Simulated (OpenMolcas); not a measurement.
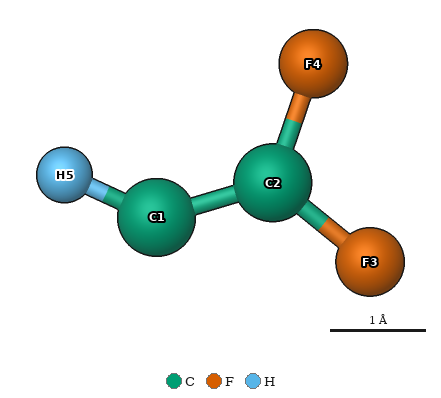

Fig. 1: The input geometry (ball-and-stick view, seen on its broad side; atoms are numbered from 1 in the order of the input). Bond lengths as drawn: C–C 1.28 Å, C–F 1.32 Å and C–H 1.07 Å.

**C$_{2}$HF$_{2}$: single-point calculation (part 1 of 2)**

C$_{2}$HF$_{2}$, multiplicity 2, SMILES [CH]=C(F)F, computed with CASPT2/ANO-RCC-VDZP, DKH2 (OpenMolcas 26.06).

The atoms were displaced at random from an optimised geometry.

## What the program printed
```
--- Start Module: gateway ---

                                              &GATEWAY

                       available to each process: 1.9 GB of memory, 1 thread

++    Symmetry information:
      ---------------------

                    Character Table for C1

                             E
                    a        1  x, y, xy, Rz, z, xz, Ry, yz, Rx, I
--

++    Basis set information:
      ----------------------

      Basis set label: C.ANO-RCC...3S2P1D.

      Electronic valence basis set:
      ------------------
      Associated Effective Charge   6.000000 au
      Associated Actual Charge      6.000000 au
      Nuclear Model: Point charge

      Shell  nPrim  nBasis  Cartesian Spherical Contaminant
         s      14       3        X
         p       9       2        X
         d       4       1                 X

      Basis set label: F.ANO-RCC...3S2P1D.

      Electronic valence basis set:
      ------------------
      Associated Effective Charge   9.000000 au
      Associated Actual Charge      9.000000 au
      Nuclear Model: Point charge

      Shell  nPrim  nBasis  Cartesian Spherical Contaminant
         s      14       3        X
         p       9       2        X
         d       4       1                 X

      Basis set label: H.ANO-RCC...2S1P.

      Electronic valence basis set:
      ------------------
      Associated Effective Charge   1.000000 au
      Associated Actual Charge      1.000000 au
      Nuclear Model: Point charge

      Shell  nPrim  nBasis  Cartesian Spherical Contaminant
         s       8       2        X
         p       4       1        X
--

++    Molecular structure info:
      -------------------------

                    ************************************************
                    **** Cartesian Coordinates / bohr, angstrom ****
                    ************************************************

     Center  Label                x              y              z                     x              y              z
        1      C1              -0.033068       1.704667       0.017654             -0.017499       0.902071       0.009342
        2      C2               0.336265      -0.675260       0.190874              0.177944      -0.357332       0.101006
        3      F3               1.989337      -1.726110       1.742566              1.052712      -0.913418       0.922126
        4      F4              -1.024986      -2.438780      -0.946656             -0.542399      -1.290547      -0.500949
        5      H5              -1.141910       2.981017      -1.088528             -0.604273       1.577486      -0.576024

                    ***************************************
                    *    InterNuclear Distances / bohr    *
                    ***************************************

               1 C1            2 C2            3 F3            4 F4            5 H5
    1 C1       0.000000
    2 C2       2.414635        0.000000
    3 F3       4.340009        2.498936        0.000000
    4 F4       4.368289        2.501396        4.101946        0.000000
    5 H5       2.020454        4.146110        6.322724        5.422914        0.000000

                    *******************************************
                    *    InterNuclear Distances / angstrom    *
                    *******************************************

               1 C1            2 C2            3 F3            4 F4            5 H5
    1 C1       0.000000
    2 C2       1.277770        0.000000
    3 F3       2.296634        1.322380        0.000000
    4 F4       2.311599        1.323682        2.170656        0.000000
    5 H5       1.069178        2.194027        3.345842        2.869683        0.000000

                    **************************************
                    *    Valence Bond Angles / degree    *
                    **************************************
                          Atom centers                 Phi
                      2 C2       1 C1       5 H5       138.23
                      1 C1       2 C2       3 F3       124.07
                      1 C1       2 C2       4 F4       125.38
                      3 F3       2 C2       4 F4       110.24

           ***************************************************************
           *              Valence Dihedral Angles / degree               *
           ***************************************************************
                    Atom centers                       Phi1     Phi2     Theta
           3 F3       2 C2       1 C1       5 H5        124.07   138.23   176.63
           4 F4       2 C2       1 C1       5 H5        125.38   138.23   -10.42
--

            Nuclear Potential Energy            110.15696902 au

--- Stop Module: gateway /rc=_RC_ALL_IS_WELL_ ---

--- Start Module: seward ---

                                              &SEWARD

                       available to each process: 1.9 GB of memory, 1 thread

               SEWARD will generate:
                  Multipole Moment integrals up to order  2
                  Kinetic Energy integrals
                  Nuclear Attraction integrals (point charge)
                  One-Electron Hamiltonian integrals
                  Velocity integrals
                  Relativistic Douglas-Kroll-Hess integrals:
                    - Parametrization         : EXP
                    - DKH order of Hamiltonian: 2
                    - DKH order of Properties : 0
                         - multipole moment operators
                         - electric potential operators
                         - contact operators
                  Orbital angular momentum around (  0.3303  -1.0121   0.2623 )
                  Velocity quadrupole around (  0.3303  -1.0121   0.2623 )
                  Atomic mean-field integrals
                  Two-Electron Repulsion integrals

                   Integrals are discarded if absolute value <: 1.00E-14
                   Integral cutoff threshold is set to       <: 1.00E-16

            Nuclear Potential Energy            110.15696902 au

      Basis set specifications :
      Symmetry species         a
      Basis functions           61

--- Stop Module: seward /rc=_RC_ALL_IS_WELL_ ---
--- Module seward spent 3 seconds ---

--- Start Module: rasscf ---

                                              &RASSCF

                       available to each process: 1.9 GB of memory, 1 thread

      Header of the ONEINT file:
      --------------------------

      OrdInt status: non-squared

      Cartesian coordinates in angstrom:
      -----------------------------------------------------
      No.  Label        X            Y            Z
      -----------------------------------------------------
       1   C1        -0.01749900   0.90207100   0.00934200
       2   C2         0.17794400  -0.35733200   0.10100600
       3   F3         1.05271200  -0.91341800   0.92212600
       4   F4        -0.54239900  -1.29054700  -0.50094900
       5   H5        -0.60427300   1.57748600  -0.57602400
      -----------------------------------------------------
      Nuclear repulsion energy =  110.15696902

++    Wave function specifications:
      -----------------------------

      Number of closed shell electrons          28
      Number of electrons in active shells       3
      Max number of holes in RAS1 space          0
      Max nr of electrons in RAS3 space          0
      Number of inactive orbitals               14
      Number of active orbitals                  3
      Number of secondary orbitals              44
      Spin quantum number                      0.5
      State symmetry                             1
--

++    Orbital specifications:
      -----------------------

      Symmetry species                           1
                                                 a
      Frozen orbitals                            0
      Inactive orbitals                         14
      Active orbitals                            3
      RAS1 orbitals                              0
      RAS2 orbitals                              3
      RAS3 orbitals                              0
      Secondary orbitals                        44
      Deleted orbitals                           0
      Number of basis functions                 61
--

++    CI expansion specifications:
      ----------------------------

      Number of CSFs                             8
      Number of determinants                     9
      Number of root(s) required                 1
      Root chosen for geometry opt.              1
      CI root used                               1

      highest root included in the CI            1
      max. size of the explicit Hamiltonian      8
--

++    Optimization specifications:
      ----------------------------

      RASSCF algorithm: Conventional
      Maximum number of macro iterations       200
      Maximum number of SX iterations          100
      Threshold for RASSCF energy            1.000E-08
      Threshold for max MO rotation          1.000E-01
      Threshold for max BLB element          1.000E-04
      Level shift parameter                  5.000E-01
      Make Quasi-Newton update
--

      The MO-coefficients are taken from the file:
      step2.RasOrb
      Title: RASSCF average (pseudo-natural) orbitals

      Total molecular charge    0.00

      ************************************************************************************************************************
      *                                            Wave function control section                                             *
      ************************************************************************************************************************

                                         RASSCF iterations: Energy and convergence statistics
                                         ----------------------------------------------------
```

The OpenMolcas run behind this (5 atoms in its input) took 6.3 s (wall time) on one thread of Intel Xeon 6975P-C (Granite Rapids). The command was `pymolcas step12.input > step12.log`. The host was shared with other jobs.
